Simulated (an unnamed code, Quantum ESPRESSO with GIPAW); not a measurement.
# ²⁹Si NMR and bond angles in amorphous Si₁₃Ge₃O₃₂

The model of amorphous germanium-doped silica has 48 atoms (Si₁₃Ge₃O₃₂). It was melted and quenched by classical molecular dynamics and then relaxed with PBE. Each point is one Si atom, with its shielding from a GIPAW calculation (PBE, Quantum ESPRESSO), turned into a shift against tetramethylsilane by a line through measured crystals, and the mean angle at its bridging oxygens. All of them sit in tetrahedra with four bridging oxygens.

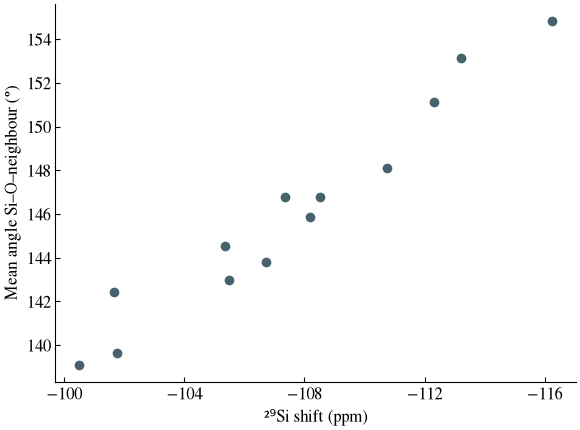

The shift falls as the angle opens, by 0.96 ppm a degree (correlation −0.97). How widely the values spread hangs on the fast quench and the small cell; the trend doesn't.

Measured cost of this study's runs, whether or not they are used above (PBE, Si13Ge3O32, 48 atoms), on shared hosts:

| program | run | k-mesh | cutoff | hardware | wall time |
| --- | --- | --- | --- | --- | --- |
| unnamed code | cell relaxation | 2×2×2 | 420 eV | 4 threads of Arm Neoverse V1 | 6.3 min |
| unnamed code | SCF and fields at the nuclei | 2×2×2 | 420 eV | 4 threads of Arm Neoverse V1 | 51 s |

Each time is that of one step. Some steps read the files of earlier runs, which need not all be listed here.

[This study's Quantum ESPRESSO runs used a patched development version (8.0dev).]
